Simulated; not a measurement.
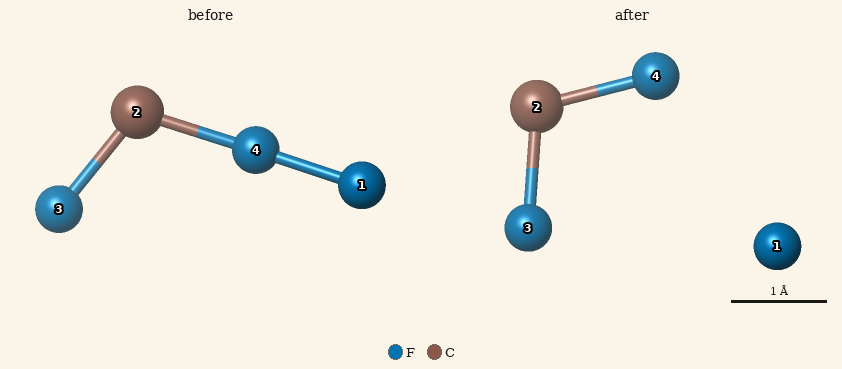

The structure of CF3 (multiplicity 2) before (left) and after (right) a relaxation, at one scale.

A ball-and-stick model, seen face on.



Theory: UKS PBE-D4/def2-SVP.

The input:
```yaml
crystal:
  periodic: [false, false, false]
  atoms:
    - {symbol: F, position_ang: [1.149687, 2.131360, -0.005078]}
    - {symbol: C, position_ang: [-0.039524, -0.059504, -0.286748]}
    - {symbol: F, position_ang: [0.658928, -1.044921, 0.227320]}
    - {symbol: F, position_ang: [0.608066, 1.079549, -0.205929]}
basis:
  gaussian: {orbitals: def2-SVP}
magnetization: {spin_polarized: true, initial_magnetization: 1}
hamiltonian: {xc: pbe, dispersion: d4}
relax: {f_tol: 0.03, max_steps: 250}
```

Run as
```bash
dft run in.yaml --threads 2 --pin off --events-out ev --progress --plain --max-ram 4352MiB
```

Question: Summarise the run.

Answer: The largest move after the best rigid fit is that of F4, 0.81 Å. By element the largest moves are F 0.81 Å, C 0.25 Å. Near-neighbour distances that change, for instance: F1–F4 1.200 → 2.235 Å, C2–F3 1.313 → 1.288 Å, C2–F4 1.313 → 1.296 Å. Bonds break, among them: F1–F4 (1.20 → 2.24 Å). Bond angles that change, for instance: F3–C2–F4 111.4° → 107.6°. The energy falls by 196.7 kcal/mol in 9 geometry steps. The largest force component goes from 26 to 0.014 eV/Å.

Run time: the run behind this (4 atoms in its input) needed 13 s of wall time on 2 threads of Arm Neoverse V1. The host was shared, so the time is rough. The program was a development build.
